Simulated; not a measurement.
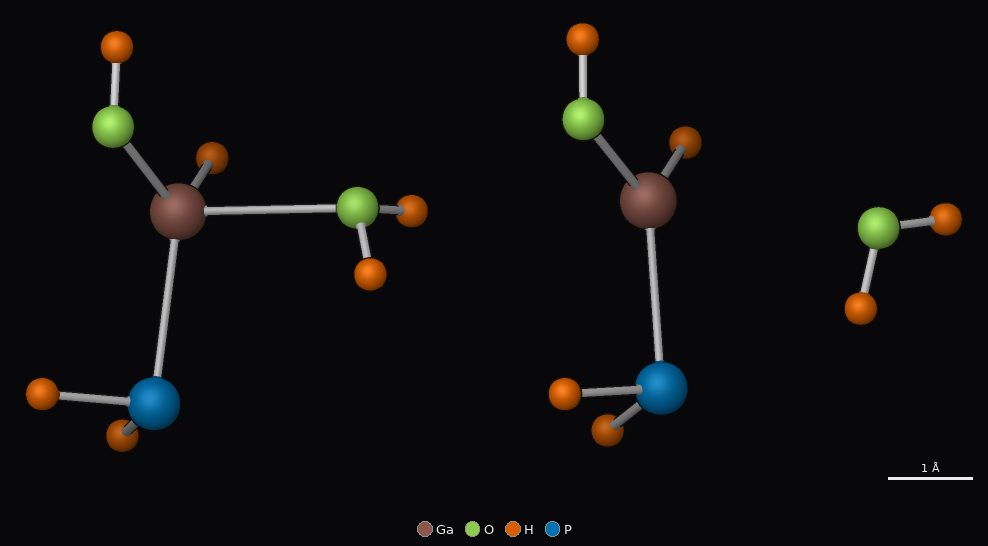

Two geometries of GaPH₆O₂, drawn at one scale. One is the start of a relaxation, the other its converged end. The picture is a ball-and-stick view, seen face on.

Method: RKS B3LYP/def2-mTZVP. Settings: no spin polarisation; force threshold 0.03 eV/Å; at most 50 steps.

> Which of the two is the end point?

The left one is the relaxed one. The run was meant to prepare an end point of a later path (reaction) calculation, from a guessed geometry; whether the relaxed structure still is that end point isn't judged here. The largest move after the best rigid fit is that of an H atom, 0.62 Å. Largest moves by element: H 0.62 Å, O 0.45 Å, Ga 0.34 Å, P 0.25 Å. Near-neighbour distances that change, for instance: Ga–O 2.982 → 2.276 Å, Ga–P 2.304 → 2.356 Å, H–O 0.987 → 0.971 Å, Ga–H 1.568 → 1.579 Å. New bonds form, among them: Ga–O (2.98 → 2.28 Å). Bond angles that change, for instance: O–Ga–P 112.8° → 110.5°. After 16 accepted moves (20 points after the start) the energy has fallen by 0.217 eV. The largest force component goes from 0.78 to 0.016 eV/Å. The line search rejected the trial steps at points 1, 7, 10, 15 of the run, counted from 0. The forces were under the threshold at step 16 (counted from 0), but the run went on from there.

Limits of the set-up: the start holds two separate molecules, 2.6 Å apart at their closest, whose relative position is a soft coordinate and is computed without a dispersion correction.

Run time: a run of the B3LYP/def2-mTZVP relaxation behind this (10 atoms in its input) needed 96 s (wall time) on 4 threads of Intel Xeon Platinum 8259CL (Skylake/Cascade Lake), with a peak memory of 0.33 GiB. Command: `dft run input.yaml --threads 4 --pin off --max-ram 5120MiB --backend cpu --events-out ev --progress --plain --runs-dir out`. The host was shared with other jobs. The program was a development build.
